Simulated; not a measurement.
# Pd(100) + 4 layers Ag(100) / 4.0 Å vacuum / Pd(100) under bias

What do a few layers of another metal do to the tunnel current? Case: Pd(100) + 4 layers Ag(100) / 4.0 Å vacuum / Pd(100).

Program: an electronic-structure code. Level of theory: plane-wave DFT, PBE, PAW files; density and current solved under bias between two reservoirs (Landauer), atoms on ideal sites; PAW set soft_1. Results are calculated unless marked as measured.

### 1. The structure

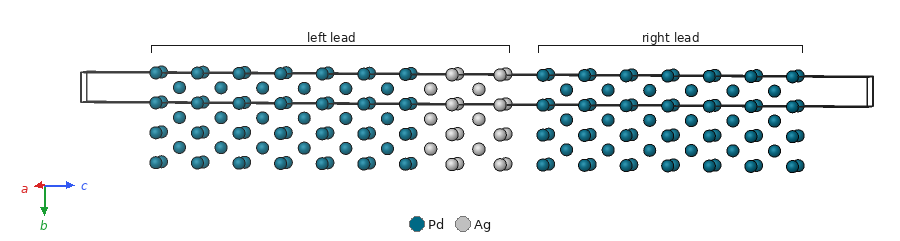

The starting structure, seen from the side, with the c axis across the page (palladium blue, silver light grey). 1×3×1 cells are drawn. Some periodic images of atoms are drawn too.

The cell holds 30 atoms: 26 Pd and 4 Ag. Its edges and angles: a = 2.751 Å, b = 2.751 Å, c = 73.541 Å, α = 90.0°, β = 90.0°, γ = 90.0°. It derives from Pd and Ag. Regions: left lead, 17 atoms (13 Pd and 4 Ag); right lead, 13 atoms (13 Pd). Vacuum lies along c.

### 2. Current against voltage

The density is solved on a 7×7 mesh with one point along the slab's normal, since vacuum closes the cell; the transmission takes a finer 20×20 mesh, because tunnelling weighs small parts of the zone. The current is taken at 300 K, and the energy step of 0.036 eV resolves that Fermi function; the density is filled with the wider smearing of 0.1 eV, which the coarser mesh needs. The outer part of each lead acts as a reservoir. Both signs of the bias are run because the two electrodes differ.

File input.yaml:

```yaml
crystal:
  lattice:
    - [2.7505039575, 0.0, 0.0]
    - [0.0, 2.7505039575, 0.0]
    - [0.0, 0.0, 73.5412375083]
  atoms:
    - { symbol: Pd, position: [0.0, 0.0, 0.0951846914] }
    - { symbol: Pd, position: [0.5, 0.5, 0.1216310781] }
    - { symbol: Pd, position: [0.0, 0.0, 0.1480774647] }
    - { symbol: Pd, position: [0.5, 0.5, 0.1745238513] }
    - { symbol: Pd, position: [0.0, 0.0, 0.2009702379] }
    - { symbol: Pd, position: [0.5, 0.5, 0.2274166246] }
    - { symbol: Pd, position: [0.0, 0.0, 0.2538630112] }
    - { symbol: Pd, position: [0.5, 0.5, 0.2803093978] }
    - { symbol: Pd, position: [0.0, 0.0, 0.3067557844] }
    - { symbol: Pd, position: [0.5, 0.5, 0.3332021711] }
    - { symbol: Pd, position: [0.0, 0.0, 0.3596485577] }
    - { symbol: Pd, position: [0.5, 0.5, 0.3860949443] }
    - { symbol: Pd, position: [0.0, 0.0, 0.4125413309] }
    - { symbol: Ag, position: [0.5, 0.5, 0.4410935089] }
    - { symbol: Ag, position: [0.0, 0.0, 0.4717514782] }
    - { symbol: Ag, position: [0.5, 0.5, 0.5024094475] }
    - { symbol: Ag, position: [0.0, 0.0, 0.5330674168] }
    - { symbol: Pd, position: [0.0, 0.0, 0.5874586691] }
    - { symbol: Pd, position: [0.5, 0.5, 0.6139050557] }
    - { symbol: Pd, position: [0.0, 0.0, 0.6403514423] }
    - { symbol: Pd, position: [0.5, 0.5, 0.6667978289] }
    - { symbol: Pd, position: [0.0, 0.0, 0.6932442156] }
    - { symbol: Pd, position: [0.5, 0.5, 0.7196906022] }
    - { symbol: Pd, position: [0.0, 0.0, 0.7461369888] }
    - { symbol: Pd, position: [0.5, 0.5, 0.7725833754] }
    - { symbol: Pd, position: [0.0, 0.0, 0.7990297621] }
    - { symbol: Pd, position: [0.5, 0.5, 0.8254761487] }
    - { symbol: Pd, position: [0.0, 0.0, 0.8519225353] }
    - { symbol: Pd, position: [0.5, 0.5, 0.8783689219] }
    - { symbol: Pd, position: [0.0, 0.0, 0.9048153086] }
kpoints:
  mp_grid: { grid: [7, 7, 1] }
hamiltonian:
  xc: pbe
  pseudopotentials: { kind: paw, paw: { folder: soft_1 } }
scf:
  occupations: { method: fermi_dirac, width: 0.1 }
  max_iter: 80
output:
  current_voltage:
    leads: [[5, 7], [22, 24]]
    bias: [0.5, -0.5, 1.0, -1.0]
    kmesh: [20, 20]
    de: 0.036
    electrode_ends: [16, 17]
  write_potential: true
  write_density: true
  volumetric_format: npy
  elf: true
```

The run is started by

```console
$ dft run input.yaml --threads 4 --pin off --max-ram 15360MiB --backend cpu --events-out ev --progress --plain --runs-dir out
```

Numbers of over 12 decimals in the logs are rounded to 6 here.

Output:

```text
Engine: dft, aarch64-unknown-linux-gnu
Pseudopotentials: kind: paw
Pseudopotential: Pd, paw, valence charge 18, recommended cutoff 420 eV (normal), soft_1/Pd.paw
Pseudopotential: Ag, paw, valence charge 19, recommended cutoff 420 eV (normal), soft_1/Ag.paw
Functional definition: PBE
  parameter kappa = 0.804
  parameter beta = 0.066725
  exchange = pbe_x(kappa = kappa, mu = beta*pi^2/3)
  correlation = pbe_c(beta = beta)
Crystal: 30 atoms, lattice volume = 556.359 Å³
Basis set: ecut = 420 eV, 11105 PW (Γ)
Bands: 327, of which v1, the nominal top of the filled ones, is band 272 counted from 1 (271 counted from 0)
Symmetry: 8 space group operations
Space group: P4mm (ITA 99), of the structure as read, at distance tolerance 8.2e-5 Å
k-points: 10 of 49
Non-local potential: Pd, projectors of the file, l = 0: 2, l = 1: 2, l = 2: 2, l = 3: 1
Non-local potential: Ag, projectors of the file, l = 0: 3, l = 1: 2, l = 2: 2, l = 3: 1
PAW form: soft (Blöchl's): semilocal exchange-correlation on the pseudo side does not see the compensation charge
PAW one-centre angular grid: Pd, 590 points (default); XC on 64 Gauss nodes
PAW one-centre angular grid: Ag, 590 points (default); XC on 64 Gauss nodes
Initial density: superposition of atomic densities (neutral atoms: chi_scale 0, normalization atom)
Initial wavefunctions: pseudopotential atomic-orbital guess
Functional: x = pbe(κ = 0.804, μ = 0.219515), c = pbe(β = 0.066725)
SCF iter   1: F=—  HF=-211683.739570 eV  |F-HF|=—  |Δ(HF+E_count)|=         —  Δρ=1.40e-1  dr2=5.99e2  ethr=3.10e-3  ⟨swp⟩=5.3  Hψ=11209  notcnv=0  defer=171
preconditioner: auto → LDOS  [metal: Δε(μ)=0.027 eV  Ē_g=8.088 eV  σ=0.100 eV  W_gap=0.07  n_scr=202 (ndim 8)  ℏωp=27.4 eV  f_vac=0.178  D(μ)=52.92/eV (n_scr^D=664)  β→1.0]
SCF iter   2: F=—  HF=-211699.658398 eV  |F-HF|=—  |Δ(HF+E_count)|=    1.59e1  Δρ=1.77e-1  dr2=1.62e2  ethr=3.10e-3  ⟨swp⟩=3.1  Hψ=8322  notcnv=0  defer=277
SCF iter   3: F=—  HF=-211657.144122 eV  |F-HF|=—  |Δ(HF+E_count)|=    4.25e1  Δρ=2.47e-2  dr2=2.51e1  ethr=3.10e-3  ⟨swp⟩=2.2  Hψ=6670  notcnv=0  defer=342
SCF iter   4: F=—  HF=-211656.392307 eV  |F-HF|=—  |Δ(HF+E_count)|=   7.52e-1  Δρ=7.00e-3  dr2=3.15e0  ethr=3.10e-3  ⟨swp⟩=2.1  Hψ=4005  notcnv=0  defer=312
SCF iter   5: F=—  HF=-211656.275543 eV  |F-HF|=—  |Δ(HF+E_count)|=   1.17e-1  Δρ=2.27e-3  dr2=8.31e-1  ethr=5.78e-4  ⟨swp⟩=2.1  Hψ=4666  notcnv=0  defer=312
SCF iter   6: F=—  HF=-211656.263886 eV  |F-HF|=—  |Δ(HF+E_count)|=   1.17e-2  Δρ=8.60e-4  dr2=8.81e-2  ethr=1.53e-4  ⟨swp⟩=2.0  Hψ=3213  notcnv=0  defer=312
SCF iter   7: F=—  HF=-211656.262607 eV  |F-HF|=—  |Δ(HF+E_count)|=   1.28e-3  Δρ=5.13e-4  dr2=8.72e-3  ethr=1.62e-5  ⟨swp⟩=2.0  Hψ=4097  notcnv=0  defer=312
[...]
bias -1 V, iteration 21: dr2 1.66e-7 eV, mean Fermi level 14.7633 eV
bias -1 V, iteration 22: dr2 2.46e-7 eV, mean Fermi level 14.7633 eV
bias -1 V, iteration 23: dr2 3.80e-8 eV, mean Fermi level 14.7633 eV
transmission: 337 of 3366 steps passed
transmission: 675 of 3366 steps passed
[...]
transmission: 3366 of 3366 steps passed
WARN: The output density's exchange-correlation potential varies sharply where the density is thin. Do not read a vacuum level from v_tot or v_xc, or from such a field of the output density. On a cell that repeats whose density bears no net charge and no dipole along the vacuum's axis use v_es (v_loc + v_h of the components); under efield.dipole_correction with no amplitude use v_es + v_field, which holds any externa [...]
SCF converged after 14 iterations
Free energy (F): -211656.261254 eV
Harris-Foulkes:  -211656.261254 eV  (|F-HF|=5.11e-8)
Internal energy: -211654.581402 eV  (E = F + TS)
E sigma→0 (E₀):  -211655.421328 eV
Entropy (-TS):   -1.679851 eV (-55.995 meV/atom)
Fermi energy:    14.719091 eV
--- Per-component energies (eV) ---
  E_band       = -7046.622667
  E_kinetic    = 13543.182694
  E_local      = -1025297.989371  (includes V_loc(G=0)·N_el)
  E_nonlocal   = 9767.149989
  E_hartree    = 506699.384668
  E_xc         = -4238.440334
  E_vxc        = -5360.843628  (∫ρ·V_xc dr)
  E_paw        = -114906.403429  (= ΣΔE_a)
  E_vpaw       = -13096.876914  (= ΣTr[D̂ρ^β])
  E_aug_tail   = 0.007804  (compensation charges beyond the density's cutoff)
  E_ewald      = 402778.526576
  E_smearing   = -1.679851  (= −TS)
  E_closure    = 0.000000  (closes the sum)
  Σ components = -211656.261254   (vs F -211656.261254, Δ=0.00e0)
--- Band table (eV; the first three rows and the last of 10) ---
  k-point 0: bands = [... 268 lower, 14.3508, 14.3508, 14.3762, 14.4591, 14.4934, 14.5017, 14.5503, 14.5822, ... 51 higher]
  k-point 1: bands = [... 268 lower, 14.1518, 14.1543, 14.1569, 14.2619, 14.3151, 14.3476, 14.3898, 14.4541, ... 51 higher]
  k-point 2: bands = [... 268 lower, 14.2637, 14.3063, 14.4268, 14.4526, 14.4766, 14.4833, 14.5034, 14.5625, ... 51 higher]
  k-point 9: bands = [... 268 lower, 15.0676, 15.0693, 16.4848, 17.1315, 17.1611, 17.5205, 17.7126, 18.0029, ... 51 higher]
--- Current–voltage curve ---
  leads      : [5, 7] from 7.00 to 30.34 and [22, 24] from 43.20 to 66.54 Å, reservoirs outside 21.85 and 51.69
  electrodes : end at 39.20 and 43.20 Å
  density    : 362 bands, filled at a thermal energy of 1.000e-1 eV; current at 300 K
  bias (V)   current (A)   every other point   every other energy   edges, levels   drop (V)   electrons moved   misfit (meV)   iterations
        +0      0.0000e0            0.0000e0             0.0000e0        0.0000e0     +0.000            0.00e0           41.7   10
      +0.5     9.0539e-6           9.0319e-6            9.0517e-6       6.1085e-8     +0.472           9.16e-3           45.1   16
      -0.5    -9.8514e-6          -9.5122e-6           -9.8720e-6       1.4153e-7     -0.463          -7.08e-3           46.0   13
        +1     1.7827e-5           1.7401e-5            1.7812e-5       5.5767e-8     +0.939           1.85e-2           54.9   22
        -1    -2.0897e-5          -2.0484e-5           -2.0921e-5       6.4943e-8     -0.922          -1.26e-2           59.3   23
  At 0 V the conductance is 1.8264e-5 S, 2.4142e14 S/m².
```

Elapsed: 45 min, on 4 threads of Arm Neoverse V1, shared host; peak memory 5.1 GiB.

Numbers from this step:

```
free energy                               : -211656.2613 eV
energy at zero smearing                   : -211655.4213 eV
Fermi energy                              : 14.72 eV
conductance at 0 V                        : 2.41e14 S/m²
conductance at 0 V per cell               : 0.2357 G₀
current at 0.5 V                          : 9.05e-6 A
voltage drop at 0.5 V                     : 0.4720 V
current at -0.5 V                         : -9.85e-6 A
voltage drop at -0.5 V                    : -0.4629 V
current at 1 V                            : 1.78e-5 A
voltage drop at 1 V                       : 0.9389 V
current at -1 V                           : -2.09e-5 A
voltage drop at -1 V                      : -0.9217 V
cell area                                 : 7.565 Å²
I/V at the lowest positive bias, per cell : 0.2337 G₀
```

Cell area 7.565 Å². Table of current through one cell, I by bias:

```tsv
bias (V)	current through one cell, I (μA)
-1.000	-20.9
-0.500	-9.85
0.000	0
0.500	9.05
1.000	17.8
```

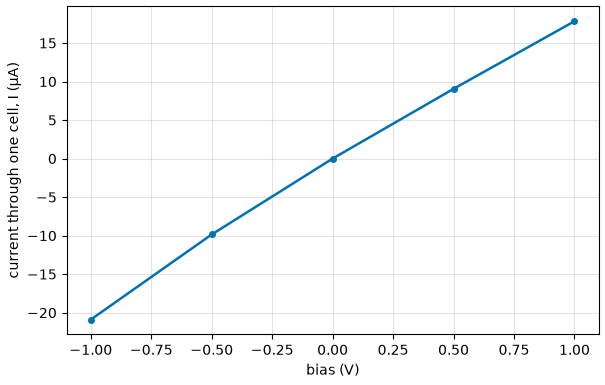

Current through one cell, I against bias.

Curves for up to five of the biases; the window between the two Fermi levels is ±V/2. Transmission per spin, zone mean against energy, zero at the mean Fermi level; read off at these points:

```tsv
energy (eV)	0 V	0.5 V	-0.5 V	1 V	-1 V
-0.76	-	-	-	0.206	0.210
-0.60	-	-	-	0.186	0.240
-0.40	-	0.236	0.283	0.209	0.251
-0.32	-	0.226	0.290	0.205	0.271
-0.20	0.260	0.229	0.279	0.210	0.288
-0.14	0.265	0.231	0.263	0.228	0.276
-0.04	0.244	0.230	0.255	0.236	0.294
0.00	0.222	0.232	0.252	0.249	0.303
0.20	0.245	0.246	0.234	0.249	0.280
0.40	-	0.259	0.256	0.246	0.238
0.60	-	-	-	0.266	0.264
```

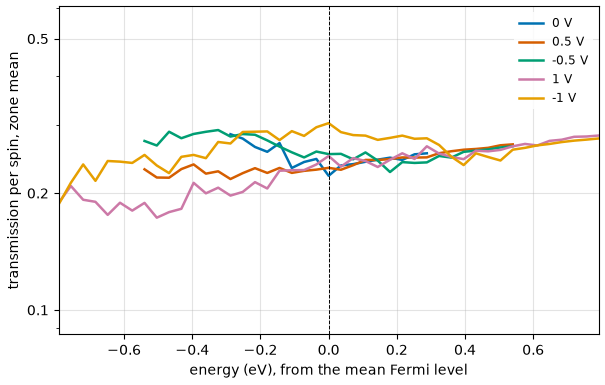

Transmission per spin, zone mean against energy.

Table of open channels of the leads at 0 V, zone mean by energy, zero at the Fermi level:

```tsv
energy (eV)	channels left	channels right
-0.288	2.31	2.31
-0.252	2.34	2.32
-0.216	2.42	2.43
-0.180	2.47	2.49
-0.144	2.42	2.38
-0.108	2.12	2.11
-0.072	1.85	1.86
-0.036	1.59	1.59
0.000	1.40	1.40
0.036	1.23	1.23
0.072	1.13	1.13
0.108	1.08	1.08
0.144	0.922	0.922
0.180	0.902	0.902
0.216	0.912	0.912
0.252	0.693	0.723
0.288	0.623	0.623
```

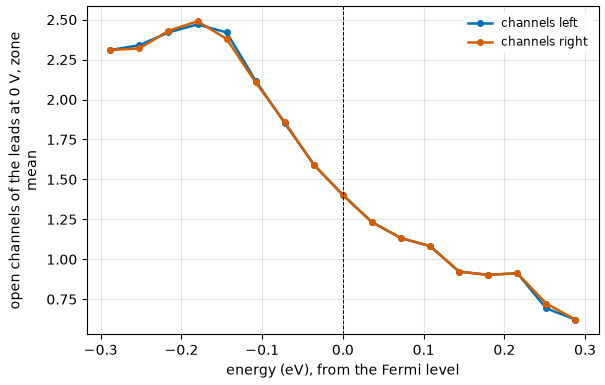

Open channels of the leads at 0 V, zone mean against energy.

Table of Hartree potential energy less that at 0 V, planar mean by z:

```tsv
z (Å)	0.5 V (eV)	-0.5 V (eV)	1 V (eV)	-1 V (eV)
0	-0.0241	0.0212	-0.0477	0.0428
5	0.198	-0.201	0.396	-0.399
10	0.223	-0.229	0.448	-0.455
15	0.219	-0.225	0.440	-0.446
20	0.208	-0.215	0.413	-0.428
25	0.212	-0.217	0.420	-0.432
30	0.208	-0.202	0.404	-0.405
35	0.199	-0.147	0.401	-0.295
40	0.159	-0.102	0.326	-0.199
45	-0.261	0.240	-0.523	0.455
50	-0.258	0.240	-0.514	0.478
55	-0.267	0.252	-0.532	0.509
60	-0.267	0.259	-0.532	0.523
65	-0.274	0.268	-0.548	0.538
70	-0.185	0.181	-0.368	0.361
```

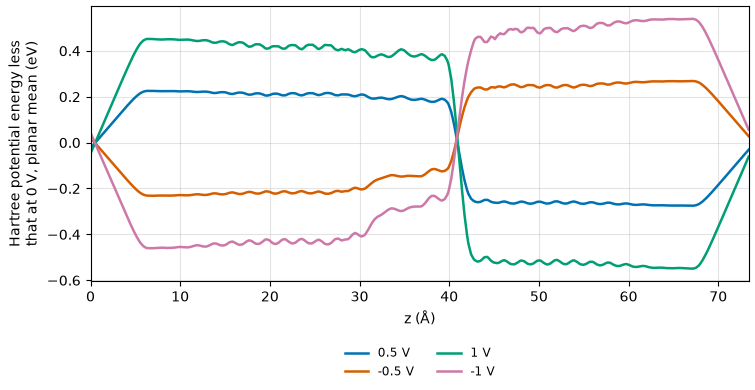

Hartree potential energy less that at 0 V, planar mean against z.

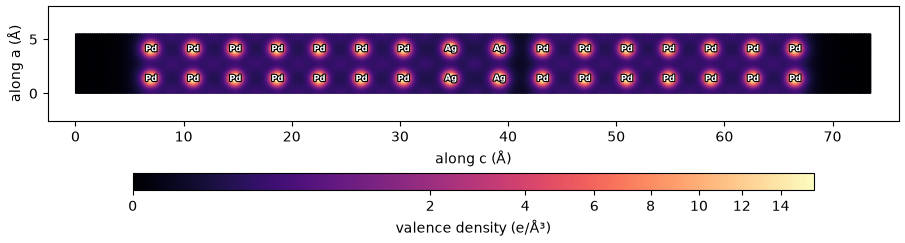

Valence density in the ca plane at fractional y = 0.000, with atoms of Pd and Ag within 0.2 Å of it. It is the smooth field of the valence electrons, not physical close to the nuclei. The map starts off the cell's origin, so that atoms lie inside it. The colour scale is stretched toward low values.

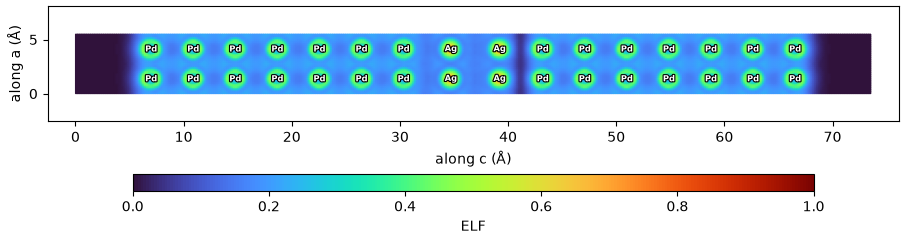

ELF in the ca plane at fractional y = 0.000, with atoms of Pd and Ag within 0.2 Å of it. It is the smooth field of the valence electrons, not physical close to the nuclei. The map starts off the cell's origin, so that atoms lie inside it.

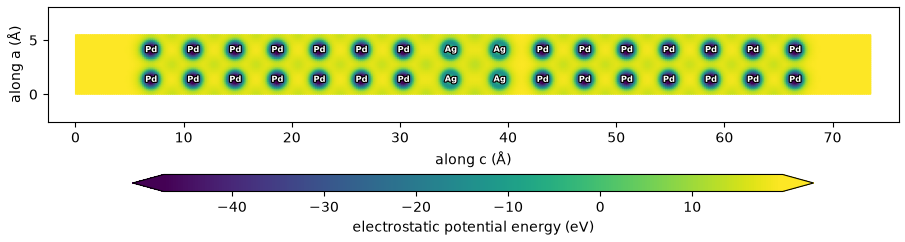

Electrostatic potential energy in the ca plane at fractional y = 0.000, with atoms of Pd and Ag within 0.2 Å of it. With pseudopotentials it is smooth inside the atoms' cores, unlike the true potential. The map starts off the cell's origin, so that atoms lie inside it.

The biased cycles converged, and the potential of a lead differs from one period to the next by at most 59 meV, more than the few hundredths of an eV wanted.

By hand: at 1 V the transmission averages 0.229 per spin between −V/2 and V/2, so I ≈ G0 T V = 7.748×10⁻⁵ S × 0.229 × 1 V = 1.8e-5 A, against 1.8e-5 A from the program's sum.

### 3. Differences of the sweep

This step: plane-wave DFT, PBE, PAW files; density and current solved under bias between two reservoirs (Landauer), differences of the sweep; PAW set soft_1.

dI/dV by differences against bias:

```tsv
bias (V)	dI/dV by differences (G0 a cell)
-0.750	0.285
-0.250	0.254
0.250	0.234
0.750	0.226
```

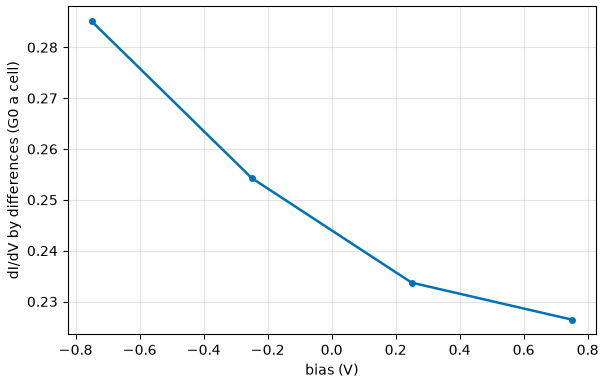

dI/dV by differences, plotted against bias.

Rectification, by row:

```tsv
|V| (V)	I(+V) / |I(-V)|
0.5	0.9191
1	0.8531
```

### 4. Summary of results

```
conductance at 0 V        : 2.4e14 S/m²
current density at -1 V   : -2.76e14 A/m²
current density at -0.5 V : -1.30e14 A/m²
current density at 0.5 V  : 1.20e14 A/m²
current density at 1 V    : 2.36e14 A/m²
voltage drop at 1 V       : 0.939 V
```

**Reading.** The junction passes 2.4e14 A/m² at 1 V and has a conductance of 2.4e14 S/m² at 0 V. With 0.24 G0 per surface cell the junction lies between tunnelling and contact. 93.9 % of the bias falls between the cuts in the two leads at 1 V, the rest at the reservoirs. From 0.5 to 1 V in size, I/V changes by a factor of 0.98 on the positive branch (near linear) and 1.1 on the negative one (near linear). At ±1 V the current is 1.2 times larger when the upper lead has the higher Fermi level, and the half mesh gives the same sense (1.2). The leads' potential fails to repeat by up to 59 meV, more than the few hundredths of an eV wanted. On every other k-point the current differs by up to 3.4 % (at -0.5 V), a sign, though no proof, that the mesh serves. Ag(100) is compressed by 4.8 % in plane to fit Pd(100), at its own atomic volume.

[Logs are printed without paths, hosts, clocks, repeated set-up lines and the standing remarks that a program may print on its own settings, such as how far it seeks lower states.]

[Hosts, paths, dates, database ids (printed as entryN), source tags and the programs' standing remarks are cut or masked in the printed files.]
